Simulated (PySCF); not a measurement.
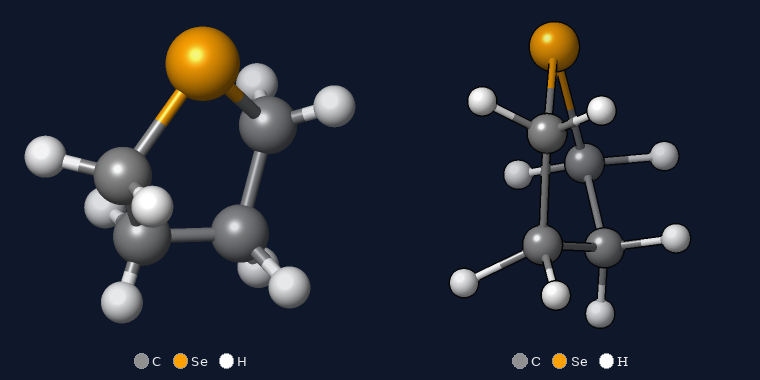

Two views of one molecule.

Geometry: a frame of a GFN2-xTB molecular-dynamics simulation, not a minimum.

Q: Count the atoms of each element.

A: C₄H₈Se, 13 atoms: 4 carbon, 8 hydrogen and 1 selenium.

Q: How many bonds of each kind are drawn?

A: 8 C–H, 3 C–C, 2 C–Se.

Q: What is its SMILES?

A: C1CC[Se]C1

Run time: the PBE0/pcSseg-1 NMR shielding run behind this (13 atoms in its input) took 59 s on one thread (processor not recorded).
